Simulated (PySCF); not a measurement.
Property calculation of CrF₃

The run: property calculation of CrF₃, multiplicity 4, SMILES [F][Cr]([F])[F]. Method and program: HF/ccECP-cc-pVDZ, UHF, core potentials ccecp (PySCF 2.14.0).

The geometry comes from this level: GFN2-xTB.

Figures and captions count atoms from 1; PySCF's output counts them from 0.

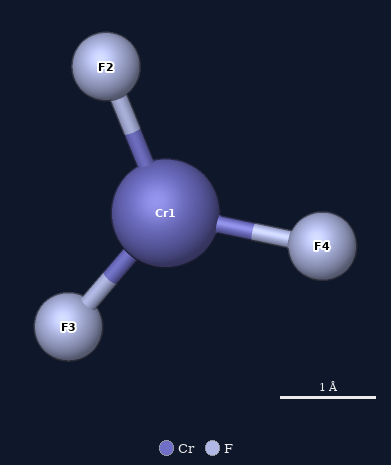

The structure (ball-and-stick view, seen at a tilt; atoms are numbered from 1 in the order of the input). Sticks mark near contacts. Bond lengths as drawn: Cr–F 1.71 Å.

**Input file (calc.py)**
```python
from pyscf import gto, scf

mol = gto.M(
    atom=[
    ('Cr', (-0.000100, -0.000070, 0.001120)),
    ('F', (1.709760, -0.025850, 0.011940)),
    ('F', (-0.832260, 1.493720, -0.016600)),
    ('F', (-0.877400, -1.467800, 0.003540)),
],
    ecp={'Cr': 'ccecp', 'F': 'ccecp'},
    spin=3,
    max_memory=1860,
    verbose=3,
    basis='ccecp-cc-pvdz',
)

calc0 = scf.UHF(mol)
calc0.conv_tol = 1e-10
calc0.kernel()
if not calc0.converged:
    calc0 = calc0.newton().run(calc0.mo_coeff, calc0.mo_occ)

e_tot = calc0.e_tot
print('Final energy', e_tot)
dip = calc0.dip_moment()
pop, q = calc0.mulliken_pop()
quad = calc0.quad_moment()
```

Hardware: 1 thread of Arm Neoverse V1, 24 GiB of memory available, shared host.

Command:
```bash
OMP_NUM_THREADS=1 python calc.py
```

**Output**
```
WARN: HOMO -0.0500142558877686 >= LUMO -0.142297344382049

converged SCF energy = -158.148762191933  <S^2> = 3.770435  2S+1 = 4.0102045
Final energy -158.14876219193332
Dipole moment(X, Y, Z, Debye): -0.00141, -0.00130, -0.01064
 ** Mulliken pop       alpha | beta **
pop of  0 Cr 3s        0.99959 | 0.99983
pop of  0 Cr 4s        0.11674 | 0.04001
pop of  0 Cr 5s        0.04629 | 0.02419
pop of  0 Cr 6s       -0.00770 | -0.00000
pop of  0 Cr 3px       0.99987 | 1.00140
pop of  0 Cr 3py       0.99987 | 1.00140
pop of  0 Cr 3pz       1.00011 | 0.99919
pop of  0 Cr 4px       0.04808 | 0.03859
pop of  0 Cr 4py       0.04807 | 0.03859
pop of  0 Cr 4pz       0.04581 | 0.04544
pop of  0 Cr 5px       0.02245 | 0.01795
pop of  0 Cr 5py       0.02245 | 0.01796
pop of  0 Cr 5pz      -0.00005 | -0.00008
pop of  0 Cr 6px      -0.00565 | -0.00438
pop of  0 Cr 6py      -0.00565 | -0.00438
pop of  0 Cr 6pz      -0.01284 | -0.01227
pop of  0 Cr 3dxy      0.18212 | 0.11945
pop of  0 Cr 3dyz      0.99254 | 0.03686
pop of  0 Cr 3dz^2     0.96042 | 0.03616
pop of  0 Cr 3dxz      0.99129 | 0.03685
pop of  0 Cr 3dx2-y2    0.18329 | 0.11946
pop of  0 Cr 4dxy      0.02022 | 0.02141
pop of  0 Cr 4dyz      0.02024 | 0.01471
pop of  0 Cr 4dz^2     0.00539 | 0.00440
pop of  0 Cr 4dxz      0.02022 | 0.01471
pop of  0 Cr 4dx2-y2    0.02024 | 0.02141
pop of  0 Cr 5dxy      0.00246 | 0.00194
pop of  0 Cr 5dyz     -0.00157 | -0.00098
pop of  0 Cr 5dz^2     0.00255 | 0.00216
pop of  0 Cr 5dxz     -0.00157 | -0.00098
pop of  0 Cr 5dx2-y2    0.00247 | 0.00195
pop of  0 Cr 4f-3      0.00173 | 0.00155
pop of  0 Cr 4f-2      0.00046 | 0.00046
pop of  0 Cr 4f-1      0.00094 | 0.00094
pop of  0 Cr 4f+0      0.00047 | 0.00062
pop of  0 Cr 4f+1      0.00094 | 0.00094
pop of  0 Cr 4f+2      0.00047 | 0.00046
pop of  0 Cr 4f+3      0.00299 | 0.00282
pop of  1 F 2s        0.95603 | 0.95745
pop of  1 F 3s        0.02024 | 0.01983
pop of  1 F 2px       0.85375 | 0.89396
pop of  1 F 2py       0.89937 | 0.91631
pop of  1 F 2pz       0.94536 | 0.91396
pop of  1 F 3px       0.00791 | 0.00571
pop of  1 F 3py       0.03982 | 0.03714
pop of  1 F 3pz       0.03411 | 0.04072
pop of  1 F 3dxy      0.00036 | 0.00034
pop of  1 F 3dyz      0.00001 | 0.00000
pop of  1 F 3dz^2     0.00022 | 0.00017
pop of  1 F 3dxz      0.00036 | 0.00034
pop of  1 F 3dx2-y2    0.00057 | 0.00050
pop of  2 F 2s        0.95603 | 0.95745
pop of  2 F 3s        0.02024 | 0.01982
pop of  2 F 2px       0.88860 | 0.91103
pop of  2 F 2py       0.86463 | 0.89925
pop of  2 F 2pz       0.94525 | 0.91396
pop of  2 F 3px       0.03226 | 0.02970
pop of  2 F 3py       0.01545 | 0.01314
pop of  2 F 3pz       0.03411 | 0.04071
pop of  2 F 3dxy      0.00051 | 0.00046
pop of  2 F 3dyz      0.00028 | 0.00026
pop of  2 F 3dz^2     0.00022 | 0.00017
pop of  2 F 3dxz      0.00009 | 0.00008
pop of  2 F 3dx2-y2    0.00042 | 0.00039
pop of  3 F 2s        0.95604 | 0.95745
pop of  3 F 3s        0.02023 | 0.01982
pop of  3 F 2px       0.88739 | 0.91043
pop of  3 F 2py       0.86574 | 0.89985
pop of  3 F 2pz       0.94534 | 0.91396
pop of  3 F 3px       0.03141 | 0.02886
pop of  3 F 3py       0.01628 | 0.01395
pop of  3 F 3pz       0.03411 | 0.04071
pop of  3 F 3dxy      0.00052 | 0.00047
pop of  3 F 3dyz      0.00027 | 0.00025
pop of  3 F 3dz^2     0.00022 | 0.00017
pop of  3 F 3dxz      0.00010 | 0.00009
pop of  3 F 3dx2-y2    0.00041 | 0.00038
In total            19.00000 | 16.00000
 ** Mulliken atomic charges   ( Nelec_alpha | Nelec_beta ) **
charge of  0Cr =      1.63350  (     7.72575      4.64075 )
charge of  1F =     -0.54454  (     3.75811      3.78643 )
charge of  2F =     -0.54451  (     3.75809      3.78642 )
charge of  3F =     -0.54445  (     3.75806      3.78640 )
Traceless quadrupole moment (Debye*A):
```

**Results in brief**

| quantity | value |
| --- | --- |
| outcome | converged |
| total energy | −158.148762 hartree |
| basis functions | 77 |
| ⟨S²⟩ | 3.770 |
| dipole moment | 0.01 D |
| wall time | 30 s |
| peak memory | 0.14 GiB |
